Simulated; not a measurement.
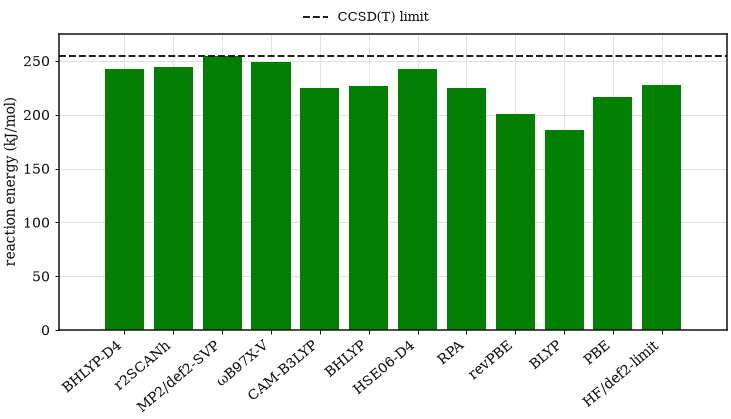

Electronic reaction energy of C₃H₉BrSn ([CH3][Sn]([CH3])([CH3])[Br]) → CH₃Br (CBr) + C₂H₆Sn ([CH3][Sn][CH3]) [singlet] (SMILES in brackets) at several levels (functionals in def2-TZVPP unless a basis is named), isolated molecules at PBE0-D4 triple-zeta geometries, minima by their frequencies, no zero-point or thermal terms. The line is frozen-core CCSD(T) at the basis limit (MP2 extrapolated from triple and quadruple zeta, plus CCSD(T) less MP2 in a smaller set). RPA holds a correlation term that converges slowly with the basis, so part of the distance to the limit is basis error. No dispersion term is added to r2SCANh, CAM-B3LYP, BHLYP, revPBE, BLYP and PBE. The distance of MP2/def2-SVP to the limit includes basis error. Core potentials past Kr. The limit lies 12.4 kJ/mol from CCSD(T)/def2-TZVPP, so the line itself is uncertain by a part of that.

What do zero-point energy and temperature add?

Zero-point change −5.8 kJ/mol; at 298.15 K and 1 bar the CCSD(T) limit plus thermal terms gives an enthalpy of reaction of 248.5 and a free energy of 201.3 kJ/mol (harmonic PBE0-D4 modes, ideal gas).

Which level comes closest to the line (CCSD(T) limit), and which misses most?

Closest MP2/def2-SVP (254.7 kJ/mol), against 254.5 kJ/mol; farthest BLYP (185.9 kJ/mol).

Note: no scalar relativity up to krypton; outer-core shells are correlated without core-valence functions, which makes the correlated values less sure; spin-orbit coupling is left out, and with Sn it can shift these values.
